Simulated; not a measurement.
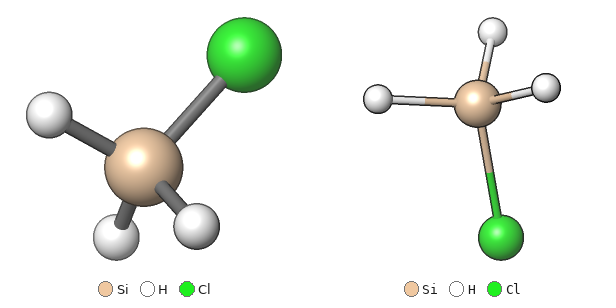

Both panels show the same species.

The computed structure is the end point of a PBE0-D4/def2-TZVP optimisation.

Describe the molecule.

Formula ClH3Si. The point group is C3v. Coordination: 1 Si tetrahedral.

The parts below concern this one geometry. Atoms keep their numbers from picture to picture.

### Geometry

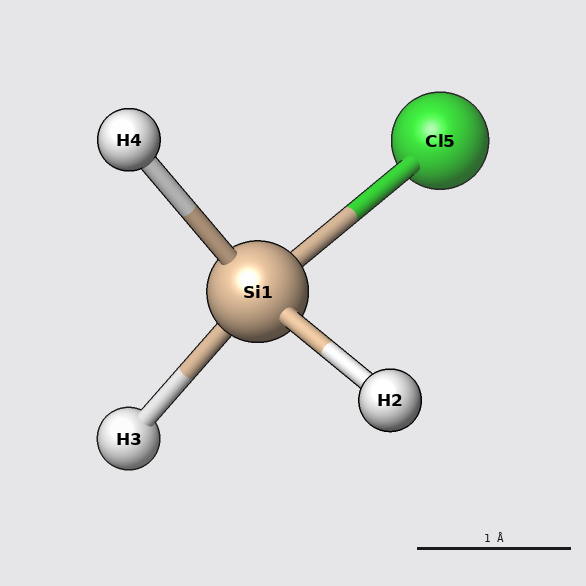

Estimate the angles H2–Si1–H3, H2–Si1–Cl5.

```csv
angle,degrees
H2–Si1–H3,110.4
H2–Si1–Cl5,108.5
```

### Electronic properties

Method: RKS PBE0-D4/def2-TZVP.

Predict the main results.

- dipole moment: 1.26 D
- harmonic zero-point energy: 68.6 kJ/mol

### Vibrations

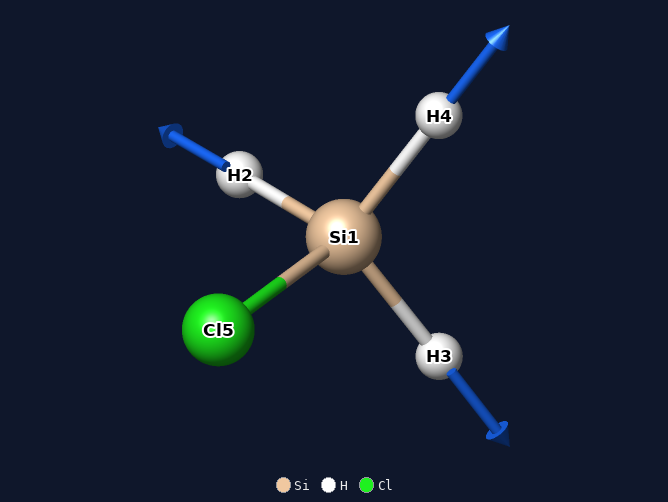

The arrows show one normal mode. Harmonic vibrations computed with RKS PBE0-D4/def2-TZVP at a stationary point of the same level.

Describe the motion.

Mostly in-phase stretching of 3 Si–H bonds.

At what wavenumber does it lie?

2248 cm⁻¹; it is mode 7 of 9 counted from the lowest.

### Charges

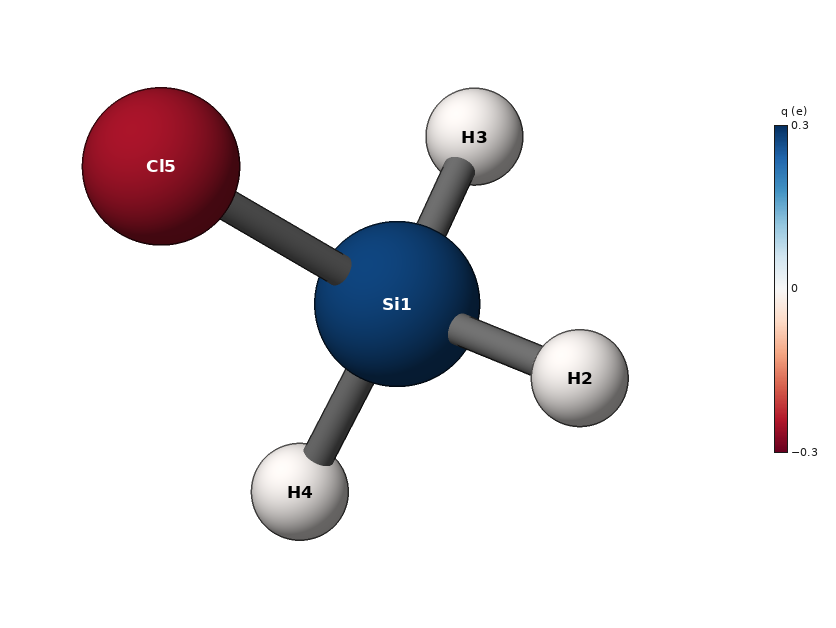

Atoms are coloured by their Mulliken charges. Method: RKS PBE0-D4/def2-TZVP.

List the Mulliken charges.

| atom | value (e) |
| --- | --- |
| Si1 | 0.28 |
| H2 | −0.01 |
| H3 | −0.01 |
| H4 | −0.01 |
| Cl5 | −0.25 |

Mulliken values depend strongly on the basis set and can even reverse the polarity of a bond.

Wall times with 5 atoms in the input: PBE0-D4/def2-TZVP relaxation, 3.7 s; PBE0-D4/def2-TZVP vibrational analysis, 10 s. They ran on 2 threads of Arm Neoverse V2. Launch command: `dft run in.yaml --threads 2 --pin off --events-out ev --progress --plain --max-ram 4352MiB`. This isn't a like-for-like benchmark. The hosts were shared, and the program was a development build.
